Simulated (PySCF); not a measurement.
**C5H12FNSi2 (SMILES F[C@H]1C[SiH2]N(C2CC2)[SiH2]1): density, localisation and related maps**

Input

```
{"job": {"xc": "PBE0", "basis": "pcSseg-1", "kind": "nmr", "pop": true}, "charge": 0, "multiplicity": 1}
F      3.430701     0.783511     0.760226
C      2.381893     0.608428    -0.142555
C      2.336001    -0.836159    -0.619256
Si     0.584228    -1.190299    -1.252666
N     -0.264319     0.011763    -0.313795
C     -1.686905    -0.027739    -0.258375
C     -2.389523    -0.541549     0.965697
C     -2.474221     0.910983     0.596395
Si     0.702687     1.083100     0.646618
H      2.625321     1.275168    -0.976812
H      3.110451    -1.036789    -1.358750
H      2.549388    -1.476852     0.237642
H      0.119776    -2.542927    -0.929456
H      0.397861    -0.915734    -2.683720
H     -2.122686    -0.300553    -1.213797
H     -3.263726    -1.162157     0.843939
H     -1.773895    -0.802960     1.811670
H     -3.408152     1.290396     0.209819
H     -1.936226     1.615037     1.209344
H      0.376911     2.487836     0.384772
H      0.695512     0.784440     2.082587
```

Run with:

```sh
OMP_NUM_THREADS=1 python ens_run.py task.json out
```

Geometry: GFN2-xTB.

Theory: PySCF 2.14.0, PBE0/pcSseg-1, SCF density, gas phase, non-relativistic.

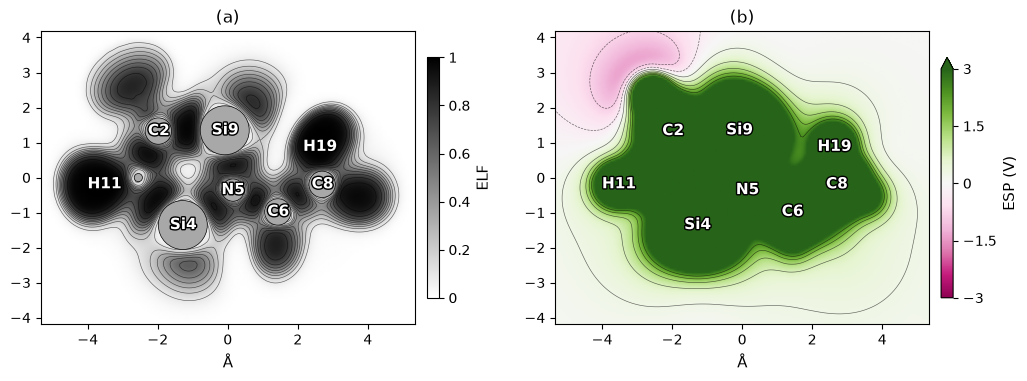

Figure 1. (a) electron localisation function; (b) electrostatic potential on the plane of atoms Si4, N5 and C6. Grey discs cover the atomic cores in the ELF map.

Question: Read the bonding off the picture.

Answer:
- Atoms in the plane: C, Si, N and H.
- C–N (1.42 Å): the ELF peaks at about 0.90 between the atoms: a covalent bond.
- C–C (1.49 Å): the ELF peaks at about 0.90 between the atoms (a shared electron pair).
- Si–N (1.73 Å): the ELF peaks at about 0.90 between the atoms (a polar covalent bond).
- C–Si (1.92 Å): the ELF peaks at about 1 between the atoms (localised, covalent bonding).
- C–H (1.08 Å): the ELF climbs to about 1 towards the hydrogen, as it does in any bond to H: an ordinary covalent bond to hydrogen.
- The ELF also peaks beside F1, away from the bonds: lone-pair regions.
- In this plane, outside the dense part of the molecule, the potential is most negative (−1.4 V) near F1, which lies off the plane.

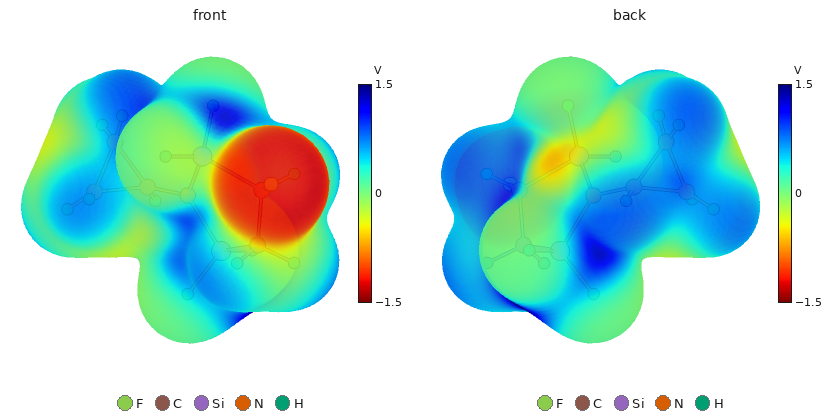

Figure 2. The electrostatic potential painted on the density surface at 0.002 e/bohr³, seen from the front and from behind; the colour scale runs from red (negative) to blue (positive).

Question: Where is the surface potential most negative and most positive?

Answer: The most negative region (about −1.2 V) lies over F1, the most positive (about +1.4 V) over Si4.

Time and hardware: the PBE0/pcSseg-1 NMR shielding run behind this (21 atoms in its input) took 1.7 min (wall time) on one thread of Intel Xeon Platinum 8175M, with a peak memory of 1.1 GiB. The host was shared, so the time is rough.
